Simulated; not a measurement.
# Frequency calculation, with input and output: TiNH2Cl3

TiNH2Cl3, computed with HF/STO-3G, RHF.

The geometry was optimised with HF/STO-3G. Figures and captions count atoms from 1; the log counts them from 0 in places.

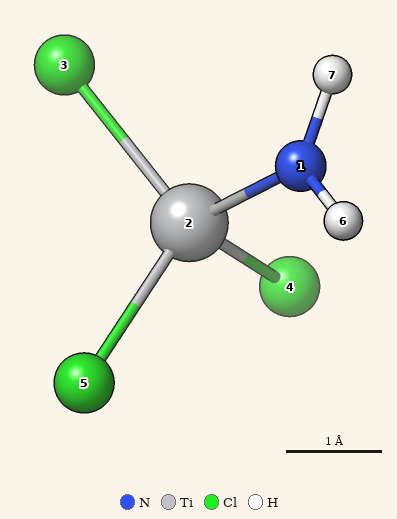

**Figure 1.** The structure (ball-and-stick view, seen at a tilt; atoms are numbered from 1 in the order of the input). Sticks mark near contacts. Bond lengths as drawn: Cl–Ti 2.18 to 2.19 Å, H–N 1.02 Å and N–Ti 1.83 Å.

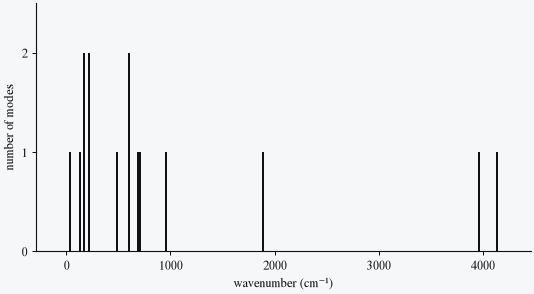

**Figure 2.** Harmonic vibrational wavenumbers from the force constants; neighbouring modes closer than 19 cm⁻¹ are counted in one stick. 15 modes from 36 to 4136 cm⁻¹, none imaginary.

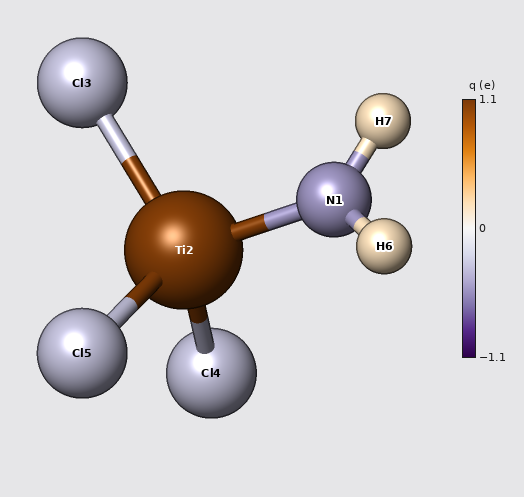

**Figure 3.** Mulliken charges, as the colour of each atom (ball-and-stick view, seen at a tilt; atoms are numbered from 1 in the order of the input). By element: N −0.51, Ti +1.07, Cl −0.32 to −0.31 and H +0.19 e.

The input that produced these results follows, with the program's output.

## Input
```yaml
crystal:
  periodic: [false, false, false]
  atoms:
    - {symbol: "N", position_ang: [-0.683977, 0.479530, 0.815405]}
    - {symbol: Ti, position_ang: [0.395127, -0.276231, -0.457105]}
    - {symbol: Cl, position_ang: [1.932775, -1.437948, 0.570162]}
    - {symbol: Cl, position_ang: [-0.742682, -1.609116, -1.767710]}
    - {symbol: Cl, position_ang: [1.249474, 1.333477, -1.660803]}
    - {symbol: H, position_ang: [-1.211402, 1.351317, 0.711754]}
    - {symbol: H, position_ang: [-0.878214, 0.090772, 1.742796]}
basis:
  gaussian: {orbitals: STO-3G}
phonons: {temperatures: {t_min: 298.15, t_max: 298.15, t_step: 1}}
hamiltonian: {xc: hf}
```

Command:
```bash
dft run run.yaml --threads 1 --pin off --max-ram 3480MiB --events-out events.jsonl --progress --plain --runs-dir runs
```

## Log
```
Functional definition: HF
  name "HF"
  exchange = exact_x
  correlation = 0
696 factors; integrals over basis functions are off by at most 5.0e-5 eV
mean field evaluation 1: about -61460.4066 eV, gradient 3.8e1 eV
mean field evaluation 2: about -61460.4336 eV, gradient 3.8e1 eV
mean field evaluation 4: about -61466.0582 eV, gradient 1.6e0 eV
mean field evaluation 8: about -61466.0679 eV, gradient 2.6e-4 eV
mean field -61466.06792204 eV, -2258.8363329379 hartree, gradient 2.0e-5 eV, S^2 0.000000; 0 other end points of the search recorded, 0 dependent functions left out
the calculation of the forces begins
reference -61466.06792204 eV, -2258.8363329379 hartree; 41, 41 occupied and 11, 11 virtual orbitals, 696 factors
these checks for a lower state are left out or cut short: stability, starts, cluster_reference, orbital_swaps, neighbouring_geometries, increment
696 factors; integrals over basis functions are off by at most 5.0e-5 eV
mean field evaluation 16: about -61466.0678 eV, gradient 7.0e-5 eV
mean field -61466.06780622 eV, -2258.8363286815 hartree, gradient 1.0e-6 eV, S^2 0.000000; 0 other end points of the search recorded, 0 dependent functions left out
[... from here on the field's lines of each further geometry are left out, up to the last ...]
the calculation of the forces begins
reference -61466.06777493 eV, -2258.8363275315 hartree; 41, 41 occupied and 11, 11 virtual orbitals, 696 factors
these checks for a lower state are left out or cut short: stability, starts, cluster_reference, orbital_swaps, neighbouring_geometries, increment
696 factors; integrals over basis functions are off by at most 5.0e-5 eV
mean field -61466.06777623 eV, -2258.8363275794 hartree, gradient 1.0e-6 eV, S^2 0.000000; 0 other end points of the search recorded, 0 dependent functions left out
the calculation of the forces begins
reference -61466.06777623 eV, -2258.8363275794 hartree; 41, 41 occupied and 11, 11 virtual orbitals, 696 factors
Total energy: -61466.06792204 eV, -2258.8363329379 hartree
Atom 0 at    -0.683977     0.479530     0.815405 Å, force     0.000325    -0.000625     0.000309 eV/Å
Atom 1 at     0.395127    -0.276231    -0.457105 Å, force    -0.000169     0.000120     0.000101 eV/Å
Atom 2 at     1.932775    -1.437948     0.570162 Å, force     0.000067    -0.000113     0.000093 eV/Å
Atom 3 at    -0.742682    -1.609116    -1.767710 Å, force    -0.000014    -0.000045     0.000029 eV/Å
Atom 4 at     1.249474     1.333477    -1.660803 Å, force    -0.000056     0.000129    -0.000040 eV/Å
Atom 5 at    -1.211402     1.351317     0.711754 Å, force    -0.000139     0.000345    -0.000021 eV/Å
Atom 6 at    -0.878214     0.090772     1.742796 Å, force    -0.000015     0.000190    -0.000471 eV/Å
Dipole moment:    -0.437907     0.316228     0.529066 e Å
Vibrations: 35.67 134.62 164.92 180.68 212.31 213.35 486.78 593.45 606.75 689.59 709.15 957.87 1885.92 3964.44 4135.97 cm⁻¹, zero-point energy 0.928113 eV
```

## Summary

```csv
quantity,value
outcome,converged
total energy,−2258.836333 hartree
basis functions,52
largest force,0.001 eV/Å
zero-point energy,0.034108 hartree
dipole moment,3.63 D
"wavenumbers, lowest and highest",36 and 4136 cm⁻¹
hardware,"1 thread of Arm Neoverse V1, 112 GiB of memory available, shared host"
wall time,59 s
peak memory,0.12 GiB
```
